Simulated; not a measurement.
**Run report: C₇H₁₂ (charge +1), single-point calculation**

- system: C₇H₁₂, charge +1, multiplicity 2
- method: UKS r2SCANh/def2-mTZVP

The geometry comes from this level: PBE0-D4/def2-TZVP.

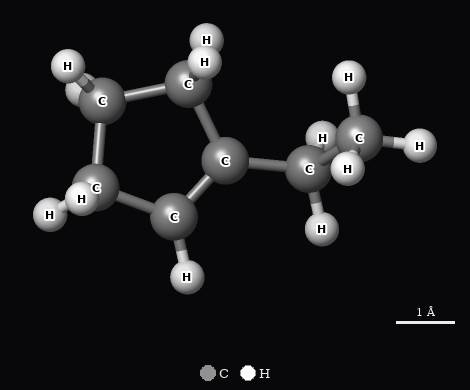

Figure 1. The input geometry (ball-and-stick view, seen at a tilt).

Input:
```yaml
crystal:
  periodic: [false, false, false]
  atoms:
    - {symbol: C, position_ang: [-2.412722, -0.878039, -0.155332]}
    - {symbol: C, position_ang: [-1.013633, -1.448556, 0.055127]}
    - {symbol: C, position_ang: [0.059752, -0.418780, -0.037517]}
    - {symbol: C, position_ang: [1.054262, -0.373312, -0.921649]}
    - {symbol: C, position_ang: [1.921025, 0.838240, -0.751439]}
    - {symbol: C, position_ang: [1.506020, 1.357311, 0.634463]}
    - {symbol: C, position_ang: [0.105604, 0.779160, 0.875860]}
    - {symbol: H, position_ang: [-3.169467, -1.662360, -0.083360]}
    - {symbol: H, position_ang: [-2.499179, -0.412881, -1.140351]}
    - {symbol: H, position_ang: [-2.650162, -0.118782, 0.593553]}
    - {symbol: H, position_ang: [-0.820890, -2.238450, -0.676525]}
    - {symbol: H, position_ang: [-0.971013, -1.921396, 1.044851]}
    - {symbol: H, position_ang: [1.204648, -1.104318, -1.709265]}
    - {symbol: H, position_ang: [2.990424, 0.616121, -0.811858]}
    - {symbol: H, position_ang: [1.714239, 1.574133, -1.540059]}
    - {symbol: H, position_ang: [1.539927, 2.445431, 0.712454]}
    - {symbol: H, position_ang: [2.192359, 0.955870, 1.384768]}
    - {symbol: H, position_ang: [-0.069743, 0.516757, 1.924419]}
    - {symbol: H, position_ang: [-0.681450, 1.493831, 0.601860]}
basis:
  gaussian: {orbitals: def2-mTZVP}
total_charge: 1
magnetization: {spin_polarized: true, initial_magnetization: 1}
hamiltonian: {xc: {name: r2SCANh}, pseudopotentials: {relativity: scalar}}
outputs: {forces: true}
output: {forces: true}
```

Launched with:
```bash
dft run in.yaml --threads 2 --pin off --events-out ev --progress --plain --max-ram 31744MiB --backend cpu
```

The program's output:
```
Error: YAML parse error: error: line 28 column 1: unknown field `outputs`, expected one of crystal, accuracy, basis, kpoints, hamiltonian, magnetization, projection, total_charge, correlation, batch, efield, external_charges, scf, relax, neb, saddle, md, ramp, phonons, dielectric, real_time, elastic, magnetic_configurations, gw, evaluate, workflow, output, checkpoint, execution
  --> <input>:28:1
   |
26 | magnetization: {spin_polarized: true, initial_magnetization: 1}
27 | hamiltonian: {xc: {name: r2SCANh}, pseudopotentials: {relativity:…
28 | outputs: {forces: true}
   | ^ unknown field `outputs`, expected one of crystal, accuracy, basis, kpoints, hamiltonian, magnetization, projection, total_charge, correlation, batch, efield, external_charges, scf, relax, neb, saddle, md, ramp, phonons, dielectric, real_time, elastic, magnetic_configurations, gw, evaluate, workflow, output, checkpoint, execution
29 | output: {forces: true}
   |
```

What the run reported:

| quantity | value |
| --- | --- |
| outcome | refused by the program |
| hardware | 2 CPU threads, shared host |

A setting was made wrong on purpose: key. The program refused the input: “YAML parse error: error: line 28 column 1: unknown field `outputs`, expected one of crystal, accuracy, basis, kpoints, hamiltonian, magnetization, projection, total_charge, correlation, batch, efield, external_charges, scf, relax, neb, saddle, md, ramp, phonons, dielectric, real_time, elastic, magnetic_configurations, …”

Timing: the run behind this (19 atoms in its input) lasted 0.05 s of wall time on 2 threads of AMD EPYC 7R13. The machine was shared, so the time is rough. The program was a development build.
